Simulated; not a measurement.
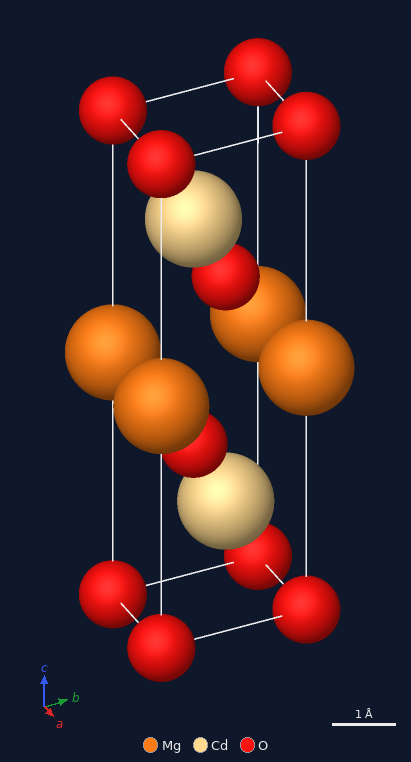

The image is a spheres-only drawing of a crystal, viewed slightly off an axis. One simulation cell is framed, with atoms on its boundary repeated.

The input file of the run:
```yaml
crystal:
  lattice:
    - [3.2385399515, 0.0, 0.0]
    - [-1.6192699758, 2.8046578692, 0.0]
    - [0.0, 0.0, 8.0896072522]
  atoms:
    - { symbol: Mg, position: [0.0, 0.0, 0.5] }
    - { symbol: Cd, position: [0.6666666667, 0.3333333333, 0.8232435534] }
    - { symbol: Cd, position: [0.3333333333, 0.6666666667, 0.1767564466] }
    - { symbol: O, position: [0.3333333333, 0.6666666667, 0.6413403241] }
    - { symbol: O, position: [0.6666666667, 0.3333333333, 0.3586596759] }
    - { symbol: O, position: [0.0, 0.0, 0.0] }
basis:
  ecutwfc: 420
kpoints:
  mp_grid: { grid: [12, 12, 4] }
  band_path:
    path:
      - [[0.0, 0.0, 0.0], [0.5, 0.0, 0.0], [0.33333333, 0.33333333, 0.0], [0.0, 0.0, 0.0], [0.0, 0.0, 0.5], [0.5, 0.0, 0.5], [0.33333333, 0.33333333, 0.5], [0.0, 0.0, 0.5]]
      - [[0.5, 0.0, 0.5], [0.5, 0.0, 0.0]]
      - [[0.33333333, 0.33333333, 0.5], [0.33333333, 0.33333333, 0.0]]
    npoints: 14
hamiltonian:
  xc: lda
scf:
  occupations: { method: gaussian, width: 0.02 }
  n_extra_bands: 15
output:
  forces: true
  stress: true
  eigenvalues: true
  populations: true
  dos: { projected: true, de: 0.02, nscf_kmesh: { grid: [18, 18, 6] } }
  bader: true
  write_density: true
  write_potential: true
  elf: true
  volumetric_format: npy
```
Run as:
```sh
dft run input.yaml --threads 1 --pin off --max-ram 2560MiB --backend cpu --events-out ev --progress --plain --runs-dir out
```

Setup: DFT LDA, scalar-relativistic, plane waves, PAW; a kinetic-energy cutoff of 420 eV, the zone sampled with 12×12×4 points, Gaussian smearing of 0.02 eV, no spin polarisation. The pressure of the cell is -11 GPa.

Question: Predict the Bader charges.

Answer: Mg +1.71 e; Cd +1.11 e; O -1.39 to -1.14 e.

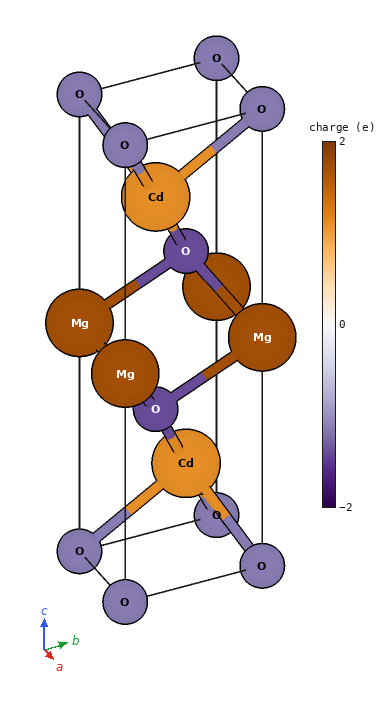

The atoms coloured by those charges.

The structure comes from a structure type filled with these elements by a generator (whether the compound takes this form wasn't checked). Earlier steps of the study may have refined or changed the cell and positions. A calculation with the program used it as input.

At this level of theory the cell isn't at rest (stretched, at -11 GPa), so its distances can differ from those at equilibrium, the more so the softer the solid.

The LDA single point behind this (6 atoms in its input) needed 80 s of wall time on one thread of Intel Xeon at 2.7 GHz, with a peak memory of 0.65 GiB. The host was shared, so the time is rough. The program was a development build.
